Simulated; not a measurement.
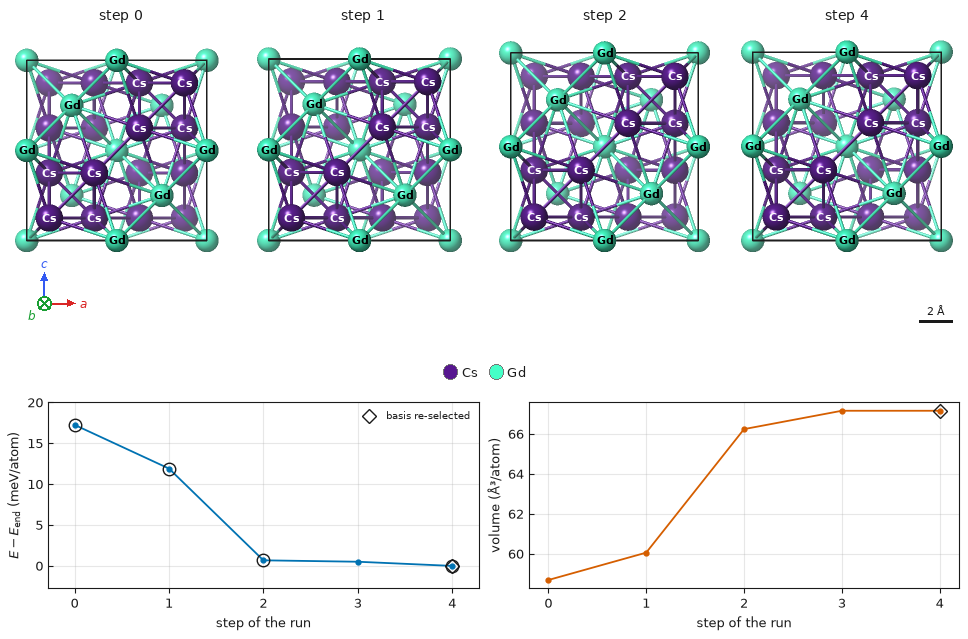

Frames of a relaxation of crystalline Cs2Gd (a generated structure, set up in Fd-3m), marked on the history of the run. A ball-and-stick model of the conventional cell (4 times the calculation's cell), seen along the b axis. Lengths and directions refer to the drawn axes.

Method: DFT PBE, scalar-relativistic, plane waves, PAW.

Input
```yaml
crystal:
  lattice:
    - [0.0, 5.60491444, 5.60491444]
    - [5.60491444, 0.0, 5.60491444]
    - [5.60491444, 5.60491444, 0.0]
  atoms:
    - { symbol: Cs, position: [0.125, 0.125, 0.125] }
    - { symbol: Cs, position: [0.625, 0.125, 0.125] }
    - { symbol: Cs, position: [0.125, 0.125, 0.625] }
    - { symbol: Cs, position: [0.125, 0.625, 0.125] }
    - { symbol: Gd, position: [0.5, 0.5, 0.5], spin: 8.31 }
    - { symbol: Gd, position: [0.75, 0.75, 0.75], spin: 8.31 }
basis:
  ecutwfc: 420
kpoints:
  mp_grid: { grid: [6, 6, 6] }
hamiltonian:
  xc: pbe
scf:
  occupations: { method: gaussian, width: 0.1 }
output:
  forces: true
  stress: true
  eigenvalues: true
  populations: true
  write_density: true
  write_potential: true
  elf: true
  volumetric_format: npy
magnetization:
  spin_polarized: true
relax:
  adjacent_minimum: "off"
  f_tol: 0.01
  max_steps: 80
  cell: { stress_tol: 0.05 }
```

Command:
```bash
dft run input.yaml --threads 1 --pin off --max-ram 2560MiB --backend cpu --events-out ev --progress --plain --runs-dir out
```

**What happens along the run?**

After 3 accepted moves (4 points after the start) the energy has fallen by 17.3 meV per atom. All forces vanish by symmetry, so only the cell relaxes. Pressure: 0.71 GPa at the start and 0.02 GPa at the end. The SCF was repeated once at an unchanged geometry on a basis and grid sized afresh for the cell, which shifted the energy by 0.5 meV per atom at most. The atoms keep their places relative to the cell (all moves are under 0.005 Å). The drawn cell changes as follows: a = b = c 11.210 → 11.725 Å (+4.6 %); the volume changes by +14.4 %. Near-neighbour distances that change, for instance: Gd5–Gd6 4.854 → 5.077 Å, Cs1–Gd5 4.647 → 4.861 Å, Cs1–Cs2 3.963 → 4.145 Å. The space group stays Fd-3m (No. 227). Cost: 7.3 min on 1 thread of Arm Neoverse V1, on a shared host, peak memory 1 GiB. Energy changes below include the shifts from bases selected anew. From step 0 to 1: volume +2.3 %, energy −5.4 meV per atom. From step 1 to 2: volume +10.3 %, energy −11.2 meV per atom. From step 2 to 4: volume +1.4 %, energy −0.7 meV per atom.

```json
{"step": "0", "E − E(0), meV/atom": "0.00", "pressure, GPa": "0.71", "volume, Å³/atom": "58.693", "note": ""}
{"step": "1", "E − E(0), meV/atom": "-5.35", "pressure, GPa": "0.56", "volume, Å³/atom": "60.062", "note": ""}
{"step": "2", "E − E(0), meV/atom": "-16.58", "pressure, GPa": "0.07", "volume, Å³/atom": "66.242", "note": ""}
{"step": "3", "E − E(0), meV/atom": "-16.75", "pressure, GPa": "0.01", "volume, Å³/atom": "67.161", "note": ""}
{"step": "4", "E − E(0), meV/atom": "-17.26", "pressure, GPa": "0.02", "volume, Å³/atom": "67.161", "note": "same geometry, new basis"}
```
